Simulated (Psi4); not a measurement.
# C4H10O (2-methyl-1-propanol) at wB97X/cc-pVDZ

What is the energy change on altering one bond length of C4H10O (2-methyl-1-propanol) at wB97X/cc-pVDZ? 

The results are computed with Psi4 1.11.

2 further runs of the same task are left out: 2 set aside as unsound or not needed.

## 1. The molecule

C4H10O: 15 atoms, total charge 0, spin state singlet. As SMILES, `CC(C)CO`. The shape is that of a PBE0-D4/def2-TZVP optimisation. This is one conformer, not always the lowest.

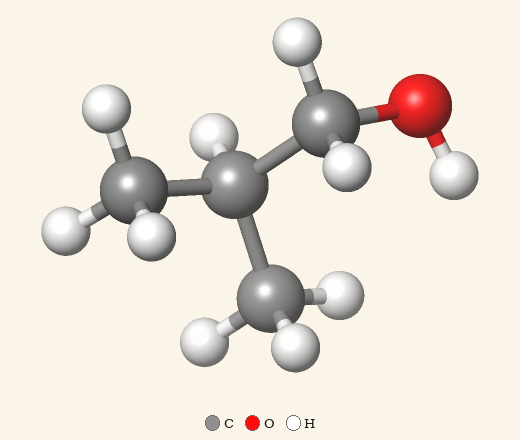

Viewed from a chosen angle; carbon grey, oxygen red, hydrogen white.

## 2. The energy at wB97X/cc-pVDZ

Input file c4h10o.xyz:

```xyz
15
C4H10O
C     -0.894400    -0.093100     1.101200
C      0.344700     0.123400     0.245900
C      1.128800    -1.169000     0.078800
C     -0.012300     0.687300    -1.122400
O     -0.647600     1.946300    -1.078300
H     -1.432100     0.840900     1.285900
H     -0.631200    -0.507000     2.077500
H     -1.582400    -0.796400     0.619200
H      0.983900     0.863600     0.742600
H      2.031500    -1.015500    -0.518300
H      0.523400    -1.931600    -0.421700
H      1.433000    -1.573600     1.046800
H      0.899800     0.836400    -1.706300
H     -0.629200    -0.045900    -1.666100
H     -1.515900     1.834100    -0.684800
```

Input file run.py:

```python
import psi4

psi4.set_memory(1600000000)
psi4.set_num_threads(1)
psi4.set_output_file('c4h10o.out', False)

with open('c4h10o.xyz') as f:
    atoms = ''.join(f.readlines()[2:])
geom = psi4.geometry('0 1\n' + atoms + 'symmetry c1\nno_reorient\nno_com')

options = {'reference': 'rks', 'puream': True, 'e_convergence': 1e-09, 'd_convergence': 1e-08, 'scf_type': 'pk', 'dft_radial_points': 99, 'dft_spherical_points': 590}
psi4.set_options(options)

result, w = psi4.energy('wb97x/cc-pVDZ', return_wfn=True)
psi4.oeprop(w, 'QUADRUPOLE', 'MAYER_INDICES', 'MULLIKEN_CHARGES', title='WB97X')
print(f'total energy {result:.8f} hartree = {result * 27.211386:.5f} eV')
```

Started as:

```bash
$ python run.py
```

c4h10o.out:

```text
[...]
  Running in c1 symmetry.
[...]
  Nuclear repulsion =  193.835868581027654
[...]
  Multiplicity = 1
[...]
  Nalpha       = 21
  Nbeta        = 21
[...]
    Number of basis functions: 120
[...]
   @RKS iter   1:  -233.37834739155829   -4.03999e-01   5.62650e-03 ADIIS/DIIS
[...]
   @RKS iter  12:  -233.61572270671297   -7.95808e-13   2.88155e-09 DIIS
[...]
    Orbital Energies [Eh]
    ---------------------
    Doubly Occupied:
       1A    -19.197728     2A    -10.304349     3A    -10.267337
       4A    -10.262882     5A    -10.260421     6A     -1.142346
       7A     -0.936512     8A     -0.818351     9A     -0.796443
      10A     -0.688673    11A     -0.626017    12A     -0.565868
      13A     -0.555246    14A     -0.539416    15A     -0.496340
      16A     -0.483978    17A     -0.475143    18A     -0.440527
      19A     -0.435788    20A     -0.415578    21A     -0.364337
[...]
  @RKS Final Energy:  -233.61572270671297
   => Energetics <=
    Nuclear Repulsion Energy =            193.8358685810276540
    One-Electron Energy =                -699.3450383603120599
    Two-Electron Energy =                 295.2666473132952092
    DFT Exchange-Correlation Energy =     -23.3732002407237616
    Empirical Dispersion Energy =           0.0000000000000000
    VV10 Nonlocal Energy =                  0.0000000000000000
    Total Energy =                       -233.6157227067129725
[...]
 Multipole Moments:
 ------------------------------------------------------------------------------------
     Multipole            Electronic (a.u.)      Nuclear  (a.u.)        Total (a.u.)
 ------------------------------------------------------------------------------------
 L = 1.  Multiply by 2.5417464519 to convert [e a0] to [Debye]
 Dipole X            :          2.9956541           -3.2110226           -0.2153685
 Dipole Y            :        -21.9678872           21.4805169           -0.4873703
 Dipole Z            :         11.6728428          -11.3961824            0.2766604
 Magnitude           :                                                    0.6003785
 L = 2.  Multiply by 1.3450342976 to convert [e a0^2] to [Debye ang]
 Quadrupole XX       :       -138.2378027          115.6776254          -22.5601772
 Quadrupole XY       :         82.8691808          -83.5586318           -0.6894510
[...]
  Mulliken Charges: (a.u.)
   Center  Symbol    Alpha    Beta     Spin     Total
       1     C     3.00918  3.00918  0.00000 -0.01837
       2     C     3.09288  3.09288  0.00000 -0.18576
       3     C     3.00389  3.00389  0.00000 -0.00777
       4     C     2.91215  2.91215  0.00000  0.17570
       5     O     4.13422  4.13422  0.00000 -0.26844
       6     H     0.49174  0.49174  0.00000  0.01653
       7     H     0.48457  0.48457  0.00000  0.03086
       8     H     0.48975  0.48975  0.00000  0.02049
       9     H     0.49557  0.49557  0.00000  0.00886
      10     H     0.48683  0.48683  0.00000  0.02635
      11     H     0.48961  0.48961  0.00000  0.02078
[...]
```

Standard output:

```text
total energy -233.61572271 hartree = -6357.00761 eV
```

Wall time 47 s (1 thread of Intel Xeon 6975P-C (Granite Rapids), shared host); peak memory 1 GiB.

## 3. The distorted shape: energy and gradient at wB97X/cc-pVDZ

Input file input.dat:

```
memory 1600 MB

molecule {
  C     -1.661455    -0.981358     0.505148
  C     -0.422355    -0.764858    -0.350152
  C      0.361745    -2.057258    -0.517252
  C     -0.779355    -0.200958    -1.718452
  O     -1.414655     1.058042    -1.674352
  H     -2.199155    -0.047358     0.689848
  H     -1.398255    -1.395258     1.481448
  H     -2.349455    -1.684658     0.023148
  H      0.983900     0.863600     0.742600
  H      1.264445    -1.903758    -1.114352
  H     -0.243655    -2.819858    -1.017752
  H      0.665945    -2.461858     0.450748
  H      0.132745    -0.051858    -2.302352
  H     -1.396255    -0.934158    -2.262152
  H     -2.282955     0.945842    -1.280852
  symmetry c1
}

set globals {
  basis                cc-pVDZ
  puream               true
  e_convergence        1e-09
  d_convergence        1e-08
  scf_type             pk
  dft_radial_points    99
  dft_spherical_points 590
}

E, wfn = gradient("wb97x", return_wfn=True)
oeprop(wfn, "LOWDIN_CHARGES", "DIPOLE", "MULLIKEN_CHARGES")
```

Started as:

```bash
$ psi4 input.dat output.dat -n 1
```

output.dat (excerpt; [...] marks lines left out):

```text
[...]
  Running in c1 symmetry.
[...]
  Nuclear repulsion =  189.948552709912803
[...]
  Multiplicity = 1
[...]
  Nalpha       = 21
  Nbeta        = 21
[...]
    Number of basis functions: 120
[...]
   @RKS iter   1:  -233.07579108498817   -4.96238e-01   6.26324e-03 ADIIS/DIIS
[...]
   @RKS iter  13:  -233.43772732060307   -1.50919e-11   5.92791e-09 DIIS
[...]
    Orbital Energies [Eh]
    ---------------------
    Doubly Occupied:
       1A    -19.206836     2A    -10.344476     3A    -10.325554
       4A    -10.284069     5A    -10.280758     6A     -1.152382
       7A     -0.951269     8A     -0.837445     9A     -0.814113
      10A     -0.681348    11A     -0.624759    12A     -0.579881
      13A     -0.570853    14A     -0.547827    15A     -0.513268
      16A     -0.499240    17A     -0.490279    18A     -0.461866
      19A     -0.434247    20A     -0.380034    21A     -0.310450
[...]
  @RKS Final Energy:  -233.43772732060307
   => Energetics <=
    Nuclear Repulsion Energy =            189.9485527099128035
    One-Electron Energy =                -690.8799288115750414
    Two-Electron Energy =                 290.7010618569148050
    DFT Exchange-Correlation Energy =     -23.2074130758556549
    Empirical Dispersion Energy =           0.0000000000000000
    VV10 Nonlocal Energy =                  0.0000000000000000
    Total Energy =                       -233.4377273206030736
[...]
  -Total Gradient:
     Atom            X                  Y                   Z
    ------   -----------------  -----------------  -----------------
       1       -0.016549514547    -0.016814633013    -0.011189202713
       2        0.002594474171     0.008479471312     0.003104872958
       3       -0.011974418944    -0.017486061532    -0.011502623466
       4       -0.010875666505    -0.028316502242    -0.013932701025
       5       -0.001916757848     0.001898780914     0.004449122780
       6        0.002433093702    -0.004216652830     0.000076835643
       7       -0.000982455792     0.002171045403    -0.004220086337
       8        0.000982862839     0.004465197626     0.006741335530
       9        0.032228172869     0.037348197298     0.024945604727
      10       -0.003736061496    -0.000568656918     0.002886094413
      11        0.007200720415     0.001833997179     0.003108741948
      12       -0.001168361422     0.002206740370    -0.004184328554
[...]
```

It took 74 s on 1 thread of Intel Xeon 6975P-C (Granite Rapids), shared host; peak memory 1 GiB.

## 4. Summary of results

Level: wB97X/cc-pVDZ.

| quantity | value |
| --- | --- |
| first shape: total energy | -233.61572 Eh |
| first shape: dipole moment | 1.53 D |
| first shape: HOMO energy | -9.91 eV |
| first shape: LUMO energy | 3.80 eV |
| first shape: HOMO–LUMO gap | 13.71 eV |
| distorted shape: total energy | -233.43773 Eh |
| distorted shape: dipole moment | 3.72 D |
| distorted shape: HOMO energy | -8.45 eV |
| distorted shape: LUMO energy | -0.48 eV |
| distorted shape: HOMO–LUMO gap | 7.97 eV |
| distorted shape: largest force on an atom | 2.843 eV/Å |
| energy change with the C2–H9 bond stretched from 1.097 to 2.413 Å | 4.844 eV |

With the C2–H9 bond stretched from 1.097 to 2.413 Å the energy rises by 4.84 eV (112 kcal/mol). The first shape isn't relaxed at this level, so the change isn't measured from a minimum. A restricted reference can't describe the breaking bond well at this length. Mulliken charges (distorted shape) run from -0.25 on O5 to +0.18 on C4.
